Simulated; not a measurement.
# CdSn2: a trial structure relaxed, part 2 of 2

Where does CdSn2 go from the start given, AlB2 type (P6/mmm, No. 191)?

DFT PBE, scalar-relativistic, plane waves, PAW. Earlier steps stand in the parts before.

### Step 4. A loose first relaxation

File input.yaml:

```yaml
crystal:
  lattice:
    - [5.2369425746, 0.0, 0.0]
    - [-2.6184712873, 4.5353253077, 0.0]
    - [0.0, 0.0, 3.4783085838]
  atoms:
    - { symbol: Cd, position: [0.0, 0.0, 0.0] }
    - { symbol: Sn, position: [0.3333333333, 0.6666666667, 0.5] }
    - { symbol: Sn, position: [0.6666666667, 0.3333333333, 0.5] }
basis:
  ecutwfc: 420
kpoints:
  mp_grid: { grid: [6, 6, 6] }
hamiltonian:
  xc: pbe
scf:
  occupations: { method: gaussian, width: 0.1 }
  lower_state_search: "off"
output:
  forces: true
  stress: true
  eigenvalues: true
relax:
  adjacent_minimum: "off"
  f_tol: 0.04
  max_steps: 70
  cell: { stress_tol: 0.4 }
```

Run with:

```bash
$ dft run input.yaml --threads 1 --pin off --max-ram 2560MiB --backend cpu --events-out ev --progress --plain --runs-dir out
```

Standard output:

```text
Warning: RAYON_NUM_THREADS=1 ignored (pool sized by the plan → 1); use --threads N
[... 9 set-up lines as earlier in the session ...]
Crystal: 3 atoms, lattice volume = 82.614 Å³
Basis set: ecut = 420 eV, 1613 PW (Γ), exchange–correlation on 72×72×48 points (8 copies of the dense FFT grid, shifted against one another)
Bands: 29, of which v1, the nominal top of the filled ones, is band 24 counted from 1 (23 counted from 0)
[... 1 set-up line as earlier in the session ...]
Space group: P6/mmm (ITA 191), of the structure as read, at distance tolerance 4.4e-5 Å
k-points: 28 of 216
[... 8 set-up lines as earlier in the session ...]
SCF iter   1: F=—  HF=-20302.525713 eV  |F-HF|=—  |Δ(HF+E_count)|=         —  Δρ=1.08e-3  dr2=1.09e-3  ethr=1.77e-3  ⟨swp⟩=6.3  Hψ=3370  notcnv=0
preconditioner: auto → Kerker (q_TF=auto, 2.492 Å⁻¹)  [metal: Δε(μ)=0.017 eV  Ē_g=16.985 eV  σ=0.100 eV  W_gap=0.10  n_scr=26 (ndim 8)  ℏωp=25.8 eV  f_vac=0.000  D(μ)=2.36/eV (n_scr^D=8)]
SCF iter   2: F=—  HF=-20302.525765 eV  |F-HF|=—  |Δ(HF+E_count)|=   5.27e-5  Δρ=7.37e-4  dr2=6.01e-4  ethr=2.28e-6  ⟨swp⟩=2.9  Hψ=1687  notcnv=0
SCF iter   3: F=—  HF=-20302.525821 eV  |F-HF|=—  |Δ(HF+E_count)|=   5.52e-5  Δρ=9.49e-5  dr2=4.05e-6  ethr=1.25e-6  ⟨swp⟩=2.0  Hψ=1025  notcnv=0
SCF iter   4: F=—  HF=-20302.525820 eV  |F-HF|=—  |Δ(HF+E_count)|=   9.07e-7  Δρ=4.28e-5  dr2=2.93e-6  ethr=8.43e-9  ⟨swp⟩=2.0  Hψ=1363  notcnv=0
SCF iter   5: F=—  HF=-20302.525819 eV  |F-HF|=—  |Δ(HF+E_count)|=   5.08e-7  Δρ=1.79e-5  dr2=7.32e-7  ethr=6.11e-9  ⟨swp⟩=2.6  Hψ=1320  notcnv=0
SCF iter   6: F=-20302.525819 eV  HF=-20302.525819 eV  |F-HF|=9.30e-9  |Δ(HF+E_count)|=   1.41e-7  Δρ=3.84e-6  dr2=2.43e-8  ethr=2.08e-10  ⟨swp⟩=5.4  Hψ=3754  notcnv=0
SCF 1 converged in 6 iterations: F = -20302.525819 eV  dr2 = 2.43e-8
relax step   1: F+E_penalty+E_count = -20302.52581895 eV  Δ(F+E_penalty+E_count) = +0.000e0 eV  max|allowed force component| = 2.220e-16 eV/Å  Δτ_max = 0.0000 Å  P = -0.042 GPa  Ω = 82.614 Å³  (6 SCF iters, dr2 threshold 1.00e-7 eV, accepted)
Crystal: 3 atoms, lattice volume = 81.926 Å³
Basis set: ecut = 420 eV, 1625 PW (Γ), exchange–correlation on 72×72×48 points (8 copies of the dense FFT grid, shifted against one another)
[... 2 set-up lines as earlier in the session ...]
iter 1 solved again at ethr=1.20e-5 eV; its pass at ethr=3.10e-3 eV (dr2=5.74e-3 eV) is discarded
SCF iter   1: F=—  HF=-20302.647929 eV  |F-HF|=—  |Δ(HF+E_count)|=         —  Δρ=2.08e-3  dr2=6.37e-3  ethr=1.20e-5  ⟨swp⟩=2.0  Hψ=4574  notcnv=0
preconditioner: auto → Kerker (q_TF=auto, 2.496 Å⁻¹)  [metal: Δε(μ)=0.094 eV  Ē_g=17.044 eV  σ=0.100 eV  W_gap=0.49  n_scr=26 (ndim 8)  ℏωp=25.9 eV  f_vac=0.000  D(μ)=2.10/eV (n_scr^D=8)]
SCF iter   2: F=—  HF=-20302.647101 eV  |F-HF|=—  |Δ(HF+E_count)|=   8.28e-4  Δρ=1.43e-3  dr2=3.09e-3  ethr=1.20e-5  ⟨swp⟩=1.0  Hψ=812  notcnv=0
SCF iter   3: F=—  HF=-20302.646303 eV  |F-HF|=—  |Δ(HF+E_count)|=   7.98e-4  Δρ=1.96e-4  dr2=5.19e-5  ethr=6.44e-6  ⟨swp⟩=2.0  Hψ=968  notcnv=0
SCF iter   4: F=—  HF=-20302.646295 eV  |F-HF|=—  |Δ(HF+E_count)|=   7.94e-6  Δρ=7.15e-5  dr2=2.87e-6  ethr=1.08e-7  ⟨swp⟩=2.0  Hψ=1118  notcnv=0
SCF iter   5: F=—  HF=-20302.646297 eV  |F-HF|=—  |Δ(HF+E_count)|=   1.79e-6  Δρ=2.05e-5  dr2=3.02e-7  ethr=6.25e-10  ⟨swp⟩=7.1  Hψ=3917  notcnv=0
SCF iter   6: F=-20302.646297 eV  HF=-20302.646297 eV  |F-HF|=1.64e-9  |Δ(HF+E_count)|=   8.67e-8  Δρ=4.31e-6  dr2=1.56e-8  ethr=6.25e-10  ⟨swp⟩=4.0  Hψ=2562  notcnv=0
SCF 2 converged in 6 iterations: F = -20302.646297 eV  dr2 = 1.56e-8
relax step   2: F+E_penalty+E_count = -20302.64629688 eV  Δ(F+E_penalty+E_count) = -1.205e-1 eV  max|allowed force component| = 1.966e-16 eV/Å  Δτ_max = 0.0000 Å  P = -0.626 GPa  Ω = 81.926 Å³  energy of the carried Pulay correction = +1.743e-4 eV  (6 SCF iters, dr2 threshold 3.00e-7 eV, accepted)
Crystal: 3 atoms, lattice volume = 78.866 Å³
Basis set: ecut = 420 eV, 1529 PW (Γ), exchange–correlation on 72×72×48 points (8 copies of the dense FFT grid, shifted against one another)
iter 1 solved again at ethr=1.09e-5 eV; its pass at ethr=3.10e-3 eV (dr2=5.25e-3 eV) is discarded
SCF iter   1: F=—  HF=-20302.642835 eV  |F-HF|=—  |Δ(HF+E_count)|=         —  Δρ=2.22e-3  dr2=6.05e-3  ethr=1.09e-5  ⟨swp⟩=2.0  Hψ=4623  notcnv=0
preconditioner: auto → Kerker (q_TF=auto, 2.512 Å⁻¹)  [metal: Δε(μ)=0.050 eV  Ē_g=17.191 eV  σ=0.100 eV  W_gap=0.27  n_scr=26 (ndim 8)  ℏωp=26.4 eV  f_vac=0.000  D(μ)=1.98/eV (n_scr^D=8)]
SCF iter   2: F=—  HF=-20302.641908 eV  |F-HF|=—  |Δ(HF+E_count)|=   9.28e-4  Δρ=1.47e-3  dr2=2.82e-3  ethr=1.09e-5  ⟨swp⟩=1.0  Hψ=812  notcnv=0
SCF iter   3: F=—  HF=-20302.641078 eV  |F-HF|=—  |Δ(HF+E_count)|=   8.30e-4  Δρ=2.18e-4  dr2=4.52e-5  ethr=5.87e-6  ⟨swp⟩=2.0  Hψ=1006  notcnv=0
SCF iter   4: F=—  HF=-20302.641077 eV  |F-HF|=—  |Δ(HF+E_count)|=   8.33e-7  Δρ=9.49e-5  dr2=4.61e-6  ethr=9.41e-8  ⟨swp⟩=2.1  Hψ=1460  notcnv=0
SCF iter   5: F=—  HF=-20302.641079 eV  |F-HF|=—  |Δ(HF+E_count)|=   2.30e-6  Δρ=2.03e-5  dr2=4.37e-7  ethr=9.61e-9  ⟨swp⟩=2.0  Hψ=1090  notcnv=0
SCF iter   6: F=-20302.641080 eV  HF=-20302.641080 eV  |F-HF|=1.80e-9  |Δ(HF+E_count)|=   9.62e-8  Δρ=5.17e-6  dr2=2.11e-8  ethr=6.25e-10  ⟨swp⟩=6.5  Hψ=3400  notcnv=0
SCF 3 converged in 6 iterations: F = -20302.641080 eV  dr2 = 2.11e-8
relax step   3: F+E_penalty+E_count = -20302.64107952 eV  Δ(F+E_penalty+E_count) = +5.217e-3 eV  max|allowed force component| = 1.850e-16 eV/Å  Δτ_max = 0.0000 Å  P = +0.871 GPa  Ω = 78.866 Å³  energy of the carried Pulay correction = +9.099e-4 eV  (6 SCF iters, dr2 threshold 3.00e-7 eV, rejected (line search))
Crystal: 3 atoms, lattice volume = 80.185 Å³
Basis set: ecut = 420 eV, 1565 PW (Γ), exchange–correlation on 72×72×48 points (8 copies of the dense FFT grid, shifted against one another)
iter 1 solved again at ethr=2.40e-6 eV; its pass at ethr=3.10e-3 eV (dr2=1.15e-3 eV) is discarded
SCF iter   1: F=—  HF=-20302.664853 eV  |F-HF|=—  |Δ(HF+E_count)|=         —  Δρ=1.11e-3  dr2=1.43e-3  ethr=2.40e-6  ⟨swp⟩=2.6  Hψ=4925  notcnv=0
preconditioner: auto → Resta (q_TF=auto, 2.505 Å⁻¹)  ε∞=3.3  [insulator: Δε(μ)=0.113 eV  Ē_g=17.146 eV  σ=0.100 eV  W_gap=0.56  n_scr=26 (ndim 8)  ℏωp=26.2 eV  f_vac=0.000  D(μ)=1.47/eV (n_scr^D=6)  ε∞_Penn≈3.3]
SCF iter   2: F=—  HF=-20302.664561 eV  |F-HF|=—  |Δ(HF+E_count)|=   2.92e-4  Δρ=6.38e-4  dr2=4.69e-4  ethr=2.40e-6  ⟨swp⟩=1.2  Hψ=843  notcnv=0
SCF iter   3: F=—  HF=-20302.664434 eV  |F-HF|=—  |Δ(HF+E_count)|=   1.27e-4  Δρ=1.81e-4  dr2=2.03e-5  ethr=9.78e-7  ⟨swp⟩=2.0  Hψ=1012  notcnv=0
SCF iter   4: F=—  HF=-20302.664437 eV  |F-HF|=—  |Δ(HF+E_count)|=   2.53e-6  Δρ=3.18e-5  dr2=6.81e-7  ethr=4.23e-8  ⟨swp⟩=2.0  Hψ=1467  notcnv=0
SCF iter   5: F=—  HF=-20302.664428 eV  |F-HF|=—  |Δ(HF+E_count)|=   8.68e-6  Δρ=5.40e-6  dr2=2.55e-8  ethr=1.42e-9  ⟨swp⟩=2.0  Hψ=1061  notcnv=0
SCF iter   6: F=-20302.664428 eV  HF=-20302.664428 eV  |F-HF|=3.64e-10  |Δ(HF+E_count)|=   2.19e-9  Δρ=1.12e-6  dr2=1.01e-9  ethr=4.00e-12  ⟨swp⟩=5.6  Hψ=3477  notcnv=0
SCF 4 converged in 6 iterations: F = -20302.664428 eV  dr2 = 1.01e-9
relax step   4: F+E_penalty+E_count = -20302.66442792 eV  Δ(F+E_penalty+E_count) = -1.813e-2 eV  max|allowed force component| = 1.411e-16 eV/Å  Δτ_max = 0.0000 Å  P = +0.104 GPa  Ω = 80.185 Å³  energy of the carried Pulay correction = +5.882e-4 eV  (6 SCF iters, accepted)
Initial wavefunctions: pseudopotential atomic-orbital guess (no wavefunctions were taken with the density)
iter 1 solved again at ethr=3.15e-8 eV; its pass at ethr=3.10e-3 eV (dr2=1.51e-5 eV) is discarded
SCF iter   1: F=—  HF=-20302.663983 eV  |F-HF|=—  |Δ(HF+E_count)|=         —  Δρ=1.03e-4  dr2=1.24e-6  ethr=3.15e-8  ⟨swp⟩=4.0  Hψ=5536  notcnv=0
preconditioner: auto → Resta (q_TF=auto, 2.505 Å⁻¹)  ε∞=3.3  [insulator: Δε(μ)=0.111 eV  Ē_g=17.139 eV  σ=0.100 eV  W_gap=0.55  n_scr=26 (ndim 8)  ℏωp=26.2 eV  f_vac=0.000  D(μ)=1.48/eV (n_scr^D=6)  ε∞_Penn≈3.3]
SCF iter   2: F=—  HF=-20302.663996 eV  |F-HF|=—  |Δ(HF+E_count)|=   1.32e-5  Δρ=5.29e-5  dr2=3.28e-7  ethr=2.58e-9  ⟨swp⟩=2.1  Hψ=1296  notcnv=0
SCF iter   3: F=—  HF=-20302.663997 eV  |F-HF|=—  |Δ(HF+E_count)|=   8.35e-7  Δρ=7.71e-6  dr2=1.58e-8  ethr=6.83e-10  ⟨swp⟩=2.0  Hψ=1417  notcnv=0
SCF iter   4: F=-20302.663997 eV  HF=-20302.663997 eV  |F-HF|=5.24e-10  |Δ(HF+E_count)|=   9.12e-9  Δρ=1.09e-6  dr2=2.60e-10  ethr=4.00e-12  ⟨swp⟩=6.2  Hψ=3349  notcnv=0
SCF 5 converged in 4 iterations: F = -20302.663997 eV  dr2 = 2.60e-10
relax step   5: F+E_penalty+E_count = -20302.66399678 eV  Δ(F+E_penalty+E_count) = +4.311e-4 eV  max|allowed force component| = 1.411e-16 eV/Å  Δτ_max = 0.0000 Å  P = +0.097 GPa  Ω = 80.185 Å³  stress off target by 1.36e-1 GPa  SCF on the basis re-selected at this cell (its energy is not comparable with the rows above)  (4 SCF iters)
basis re-selected at this cell: Δ(F+E_penalty+E_count) = +4.311e-4 eV, ΔP = -0.007 GPa vs the last step (what re-selecting the basis moved, of the pressure what is left beyond the Pulay correction that the steps carried, after the strain that the cell walked since its last selection, with what the two solves' SCF thresholds leave and, on support functions, any second-order correction that the steps lacked; it is no measure of the basis error at this ecutwfc). This SCF's stress stands 1.36e-1 GPa from its target on what of the cell is left free (relax.cell.stress_tol is 4.00e-1 GPa) and its largest allowed force component is 1.41e-16 eV/Å (relax.f_tol is 4.00e-2 eV/Å): within both
SCF converged after 4 iterations
Free energy (F): -20302.663997 eV
Harris-Foulkes:  -20302.663997 eV  (|F-HF|=5.24e-10)
Internal energy: -20302.656584 eV  (E = F + TS)
E sigma→0 (E₀):  -20302.660290 eV
Entropy (-TS):   -0.007413 eV (-2.471 meV/atom)
Fermi energy:    11.062880 eV
--- Per-component energies (eV) ---
  E_band       = -614.143307
  E_kinetic    = 876.917007
  E_local      = -5069.009081  (includes V_loc(G=0)·N_el)
  E_nonlocal   = -32.604982
  E_hartree    = 2635.946037
  E_xc         = -941.811301
  E_vxc        = -413.450580  (∫ρ·V_xc dr)
  E_paw        = -12353.954416  (= ΣΔE_a)
  E_vpaw       = -1247.887787  (= ΣTr[D̂ρ^β])
  E_aug_tail   = 0.000013  (compensation charges beyond the density's cutoff)
  E_ewald      = -5418.139861
  E_smearing   = -0.007413  (= −TS)
  E_closure    = 0.000000  (closes the sum)
  Σ components = -20302.663997   (vs F -20302.663997, Δ=0.00e0)
--- Forces (eV/Å), atoms counted from 1 ---
  atom   1  Cd     0.00000000    -0.00000000     0.00000000
  atom   2  Sn     0.00000000     0.00000000    -0.00000000
  atom   3  Sn     0.00000000    -0.00000000     0.00000000
  max |Σ_I F_I| component: 9.25e-18 eV/Å
--- Stress (GPa, compression-positive) ---
        0.135653      -0.000000      -0.000000
       -0.000000       0.135653      -0.000000
       -0.000000      -0.000000       0.019159
  P = ⅓ Tr σ = 0.0968 GPa (0.968 kbar)
--- Band table (eV; the first three rows and the last of 28) ---
  k-point 0: bands = ["-91.6387", "-52.6975", "-52.6975", "-52.6851", "-10.5398", "-10.4368", "-10.4368", "-10.4183", "-10.3583", "-10.3583", "-10.3424", "-10.3424", "-10.2942", "-10.2942", "0.6389", "2.1065", "2.3787", "2.3787", "2.6433", "2.6433", "5.8441", "8.8939", "8.8939", "9.2919", "10.1354", "10.1354", "15.1432", "18.8367", "19.5651"]
  k-point 1: bands = ["-91.6386", "-52.6973", "-52.6973", "-52.6882", "-10.4900", "-10.4349", "-10.4349", "-10.3785", "-10.3785", "-10.3636", "-10.3407", "-10.3407", "-10.3101", "-10.3101", "1.0339", "2.2813", "2.4077", "2.4077", "2.5476", "2.5476", "6.2322", "9.2185", "9.2185", "9.5199", "10.6381", "10.6381", "12.1951", "16.7373", "20.1520"]
  k-point 2: bands = ["-91.6384", "-52.6969", "-52.6969", "-52.6942", "-10.4314", "-10.4314", "-10.4184", "-10.4184", "-10.3899", "-10.3439", "-10.3439", "-10.3352", "-10.3352", "-10.2532", "2.1248", "2.3687", "2.3687", "2.4643", "2.4643", "2.6780", "7.3957", "8.1555", "10.0557", "10.0557", "11.1139", "12.0538", "12.0538", "13.0163", "16.3101"]
  k-point 27: bands = ["-91.6382", "-52.6972", "-52.6967", "-52.6967", "-10.5070", "-10.4509", "-10.4167", "-10.4167", "-10.3996", "-10.3996", "-10.3479", "-10.2508", "-10.2314", "-10.2314", "2.1686", "2.1686", "2.4834", "2.4834", "2.7838", "5.3951", "5.3951", "8.1947", "8.1947", "8.2141", "9.8794", "14.1314", "14.1314", "14.1779", "16.0118"]
--- Relaxed structure (4 steps of the walk, 3 accepted, 1 SCFs on fresh bases) ---
  F+E_penalty+E_count = -20302.66399678 eV   max|allowed force component| = 1.411e-16 eV/Å   (the final SCF, on the basis selected at the relaxed cell)
  cell:  # Å, volume = 80.1852 Å³
    - [5.356132333146442, 1.2350908492758576e-33, -3.859658903987055e-35]
    - [-2.678066166573221, 4.638546666536035, -4.7552958695976596e-35]
    - [-2.563534830701908e-35, -5.127069661403816e-35, 3.2274615283891293]
  atoms:
    - { symbol: Cd, position: [3.993653682016625e-35, 4.718343261468072e-35, 5.147557589468029e-85] }
    - { symbol: Sn, position: [0.33333333333333337, 0.6666666666666667, 0.5] }
    - { symbol: Sn, position: [0.6666666666666667, 0.33333333333333337, 0.5] }
```

Wall time 17 s (1 thread of Arm Neoverse V2, shared host); peak memory 0.37 GiB.

Step by step:

| step | energy from step 1 (eV/cell) | largest force component (eV/Å) | pressure (GPa) | volume (Å³) |
| --- | --- | --- | --- | --- |
| 1 | 0.0000 | 0.0000 | -0.04 | 82.61 |
| 2 | -0.1205 | 0.0000 | -0.63 | 81.93 |
| 3 | -0.1153 | 0.0000 | 0.87 | 78.87 |
| 4 | -0.1386 | 0.0000 | 0.10 | 80.19 |
| 5 | -0.1382 | 0.0000 | 0.10 | 80.19 |

Step 1 is the start. Step 5 repeats the geometry before it on a plane-wave basis chosen anew for that cell, so its energy need not be comparable with the rows above. Step 3 was tried and not accepted.

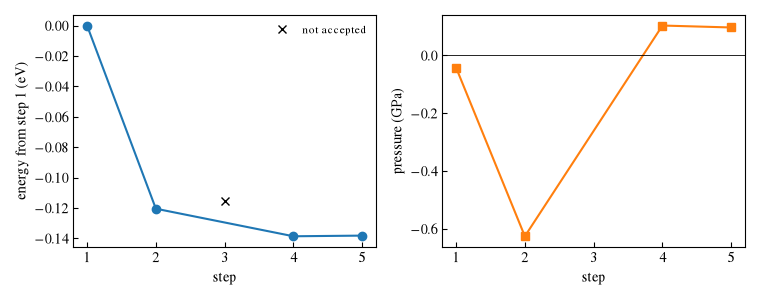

Energy and pressure along the relaxation.

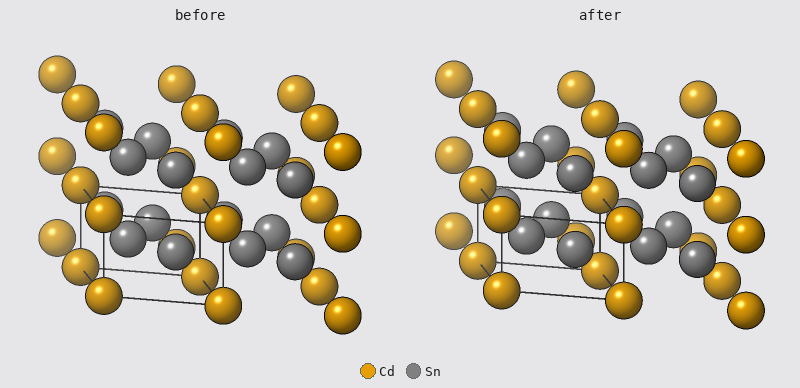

Before and after, at one scale.

|  | before | after | change |
| --- | --- | --- | --- |
| a (Å) | 5.237 | 5.356 | +2.3 % |
| b (Å) | 5.237 | 5.356 | +2.3 % |
| c (Å) | 3.478 | 3.227 | -7.2 % |
| volume (Å³/atom) | 27.54 | 26.73 | -2.9 % |
| shortest distance (Å) | 3.024 | 3.092 | +2.3 % |
| space group (0.01 Å) | P6/mmm | P6/mmm | same |

Forces and stress were held to the start's 24 operations: a distortion of lower symmetry was not tested.

### Step 5. Relaxing cell and atoms

File input.yaml:

```yaml
crystal:
  lattice:
    - [5.3561323331, 0.0, 0.0]
    - [-2.6780661666, 4.6385466665, 0.0]
    - [0.0, 0.0, 3.2274615284]
  atoms:
    - { symbol: Cd, position: [0.0, 0.0, 0.0] }
    - { symbol: Sn, position: [0.3333333333, 0.6666666667, 0.5] }
    - { symbol: Sn, position: [0.6666666667, 0.3333333333, 0.5] }
basis:
  ecutwfc: 420
kpoints:
  mp_grid: { grid: [12, 12, 14] }
hamiltonian:
  xc: pbe
scf:
  occupations: { method: gaussian, width: 0.1 }
output:
  forces: true
  stress: true
  eigenvalues: true
relax:
  adjacent_minimum: "off"
  f_tol: 0.01
  max_steps: 80
  cell: { stress_tol: 0.05 }
```

Run with:

```bash
$ dft run input.yaml --threads 1 --pin off --max-ram 2560MiB --backend cpu --events-out ev --progress --plain --runs-dir out
```

Standard output, cut to the lines that bear on the results:

```text
Warning: RAYON_NUM_THREADS=1 ignored (pool sized by the plan → 1); use --threads N
[...]
[... 4 set-up lines as earlier in the session ...]
[...]
Crystal: 3 atoms, lattice volume = 80.185 Å³
[...]
  F+E_penalty+E_count = -20302.64433708 eV   max|allowed force component| = 9.252e-18 eV/Å   (the final SCF, on the basis selected at the relaxed cell)
  cell:  # Å, volume = 80.6233 Å³
    - [5.416326417024106, 2.9191798031959657e-11, 0.0]
    - [-2.7081632085373344, 4.690676272317027, 0.0]
    - [0.0, 0.0, 3.1733669831883713]
  atoms:
    - { symbol: Cd, position: [-7.022634808724921e-35, -4.6133461924396946e-36, 0.0] }
    - { symbol: Sn, position: [0.3333333333333333, 0.6666666666666666, 0.5] }
    - { symbol: Sn, position: [0.6666666666666666, 0.3333333333333333, 0.5] }
```

Wall time 63 s (1 thread of Arm Neoverse V2, shared host); peak memory 0.55 GiB.

Step by step:

| step | E - E(step 1) (eV/cell) | largest force component (eV/Å) | pressure (GPa) | volume (Å³) |
| --- | --- | --- | --- | --- |
| 1 | 0.0000 | 0.0000 | 0.37 | 80.19 |
| 2 | -0.0121 | 0.0000 | -0.11 | 80.82 |
| 3 | -0.0122 | 0.0000 | 0.00 | 80.62 |
| 4 | -0.0123 | 0.0000 | -0.01 | 80.62 |

Step 1 is the start. Step 4 repeats the geometry before it on a plane-wave basis chosen anew for that cell, so its energy need not be comparable with the rows above.

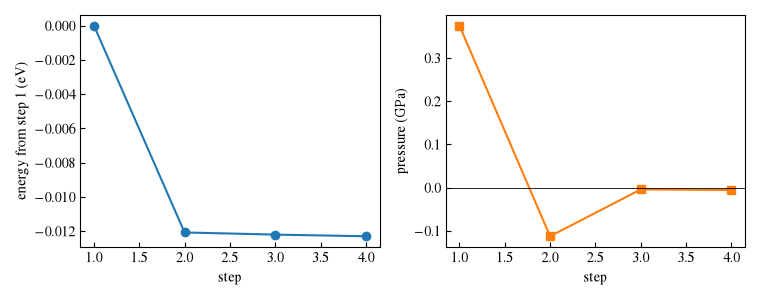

Energy and pressure along the relaxation.

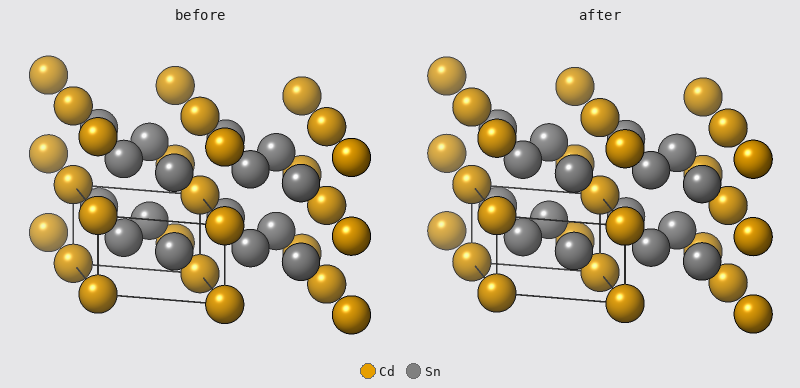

The structure before (left) and after (right) the relaxation, drawn at the same scale. The change is too small to see at this scale.

|  | before | after | change |
| --- | --- | --- | --- |
| a (Å) | 5.356 | 5.416 | +1.1 % |
| b (Å) | 5.356 | 5.416 | +1.1 % |
| c (Å) | 3.227 | 3.173 | -1.7 % |
| volume (Å³/atom) | 26.73 | 26.87 | +0.5 % |
| shortest distance (Å) | 3.092 | 3.127 | +1.1 % |
| space group (0.01 Å) | P6/mmm | P6/mmm | same |

The run keeps the 24 symmetry operations of the start, so it could not have lowered the symmetry.

### Step 6. A run with other settings

File input.yaml:

```yaml
crystal:
  lattice:
    - [5.416326417, 0.0, 0.0]
    - [-2.7081632085, 4.6906762723, 0.0]
    - [0.0, 0.0, 3.1733669832]
  atoms:
    - { symbol: Cd, position: [0.0, 0.0, 0.0] }
    - { symbol: Sn, position: [0.3333333333, 0.6666666667, 0.5] }
    - { symbol: Sn, position: [0.6666666667, 0.3333333333, 0.5] }
basis:
  ecutwfc: 420
kpoints:
  mp_grid: { grid: [12, 12, 14] }
hamiltonian:
  xc: pbe
  hubbard: { sites: [{ species: Cd, l: f, u_eff: 4.0 }] }
scf:
  occupations: { method: gaussian, width: 0.1 }
  max_iter: 80
output:
  forces: true
  eigenvalues: true
  stress: true
```

Run with:

```bash
$ dft run input.yaml --threads 1 --pin off --max-ram 2560MiB --backend cpu --events-out ev --progress --plain --runs-dir out
```

Standard output:

```text
Error: inconsistent input (hamiltonian.hubbard.sites[].l, hamiltonian.hubbard.sites[].shell): the file of Cd doesn't list 4f, and it can't be added: PBE doesn't bind the shell 4f of the free atom, whose level lies at +1.10 eV. Type an atom or ion with it (hamiltonian.pseudopotentials.projection_atoms), take another file or name another shell
```

Wall time 0.13 s (1 thread of Arm Neoverse V2, shared host); peak memory 0.078 GiB.

### Step 7. What went wrong

The program refused the input before any cycle. Its message: «inconsistent input (hamiltonian.hubbard.sites[].l, hamiltonian.hubbard.sites[].shell): the file of Cd doesn't list 4f, and it can't be added: PBE doesn't bind the shell 4f of the free atom, whose level lies at +1.10 eV ...»

In the input, hamiltonian.hubbard.sites is [{species: Cd, l: f, u_eff: 4.0}]. The Hubbard term names a species or shell that the system's potentials don't have.

The cure: delete hamiltonian.hubbard.sites.

### Step 8. Results

The summary covers parts 1 to 2. Changes of volume or cell count from the first structure of part 1.

Formation energies count from the elements, computed with the same settings in runs not shown here.

| quantity | value |
| --- | --- |
| cell | a = 5.416 Å, b = 5.416 Å, c = 3.173 Å, α = 90.00°, β = 90.00°, γ = 120.00° |
| space group | P6/mmm (No. 191) |
| volume | 26.87 Å³/atom |
| gap on the mesh | none (metal) |
| formation energy from the elements | +0.079 eV/atom |

In words: The space group stayed P6/mmm, and from the first guess the volume went from 23.53 to 26.87 Å³/atom. The formation energy of +0.08 eV/atom is positive, so the elements lie lower than this structure; another structure of the compound can lie lower.
